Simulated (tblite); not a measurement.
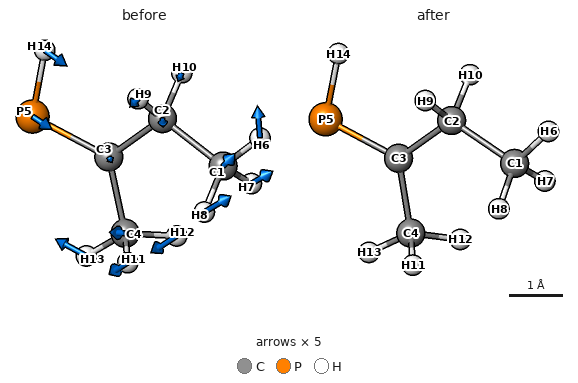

The structure of C4H9P before (left) and after (right) a relaxation, at one scale. The blue arrows give the displacements, 5 times their true length.

The picture is a ball-and-stick view, seen at a tilt.

Level of theory: tblite, GFN2-xTB geometry optimisation, dihedral held, gas phase. 

What changed between the two?

Answer. H8 moves most after the best rigid fit: 0.16 Å. Largest moves by element: H 0.16 Å, P 0.10 Å, C 0.09 Å. Among the contacts that change: C3–P5 1.757 → 1.685 Å, C2–C3 1.537 → 1.507 Å, C3–C4 1.522 → 1.494 Å, C1–H6 1.106 → 1.088 Å. Among the angles between lasting bonds that change: C1–C2–C3 111.1° → 115.9°, C2–C3–C4 115.3° → 119.0°, C4–C3–P5 122.1° → 118.4°. The energy falls by 0.226 eV in 31 geometry steps. The run took 0.24 s on 1 thread of Arm Neoverse V1 (shared host).
